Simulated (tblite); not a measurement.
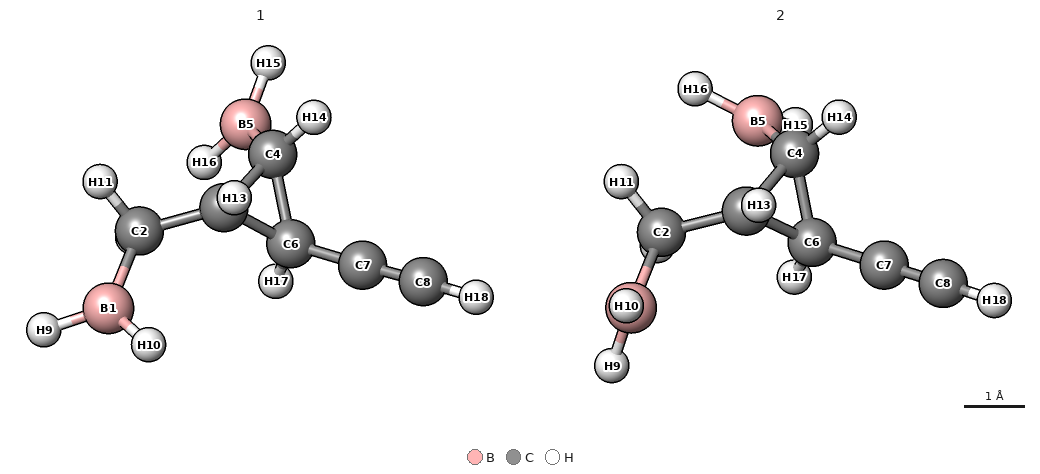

Two geometries of C6H10B2, drawn at one scale. One is the start of a relaxation, the other its converged end. A ball-and-stick model, seen from a free direction.

Computed with tblite, GFN2-xTB geometry optimisation, gas phase. 

Which one is relaxed?

Answer. Structure 1 is the relaxed one. Over 95 geometry steps the energy falls by 0.564 eV. An H atom moves most after the best rigid fit: 1.54 Å. Largest moves by element: H 1.54 Å, B 0.17 Å, C 0.13 Å. Among the contacts that change: B–C 1.592 → 1.533 Å, C–C 1.474 → 1.423 Å, C–C 1.528 → 1.487 Å, C–C 1.547 → 1.511 Å. Among the angles between lasting bonds that change: C–C–C 112.9° → 120.9°, B–C–C 109.0° → 115.9°, C–C–H 119.3° → 113.3°. Among other motions, torsion angles change about B–C by about 85°, B–C by about 60°.

Run time: the GFN2-xTB geometry optimisation behind this (18 atoms in its input) took 0.64 s of wall time on one thread of Arm Neoverse V1, with a peak memory of 0.18 GiB. The host was shared with other jobs.
